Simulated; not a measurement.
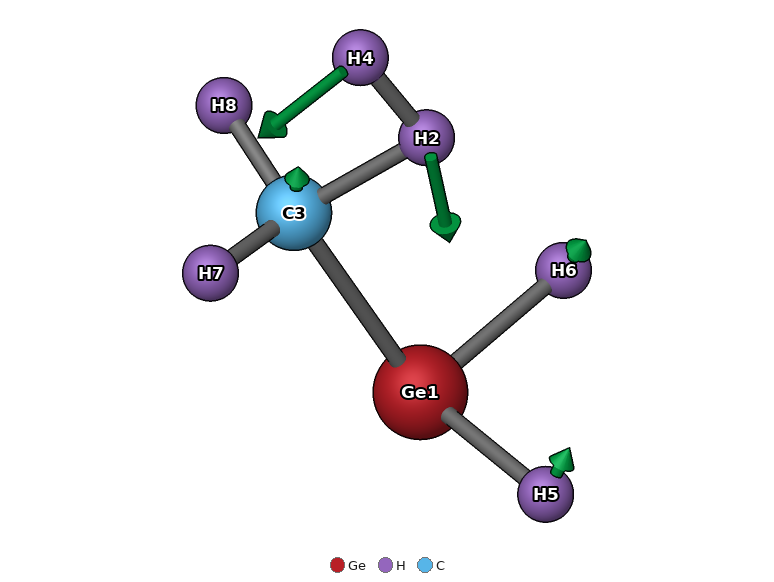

The arrows show one normal mode. Harmonic vibrations computed with RKS PBE0-D4/def2-TZVP at a stationary point of the same level. It is a saddle point of order 1.

Estimate its harmonic wavenumber.

1044i cm⁻¹; it is mode 1 of 18 counted from the lowest.

The PBE0-D4/def2-TZVP vibrational analysis behind this (8 atoms in its input) took 56 s (wall time) on 2 threads (processor not recorded). The program was a development build.
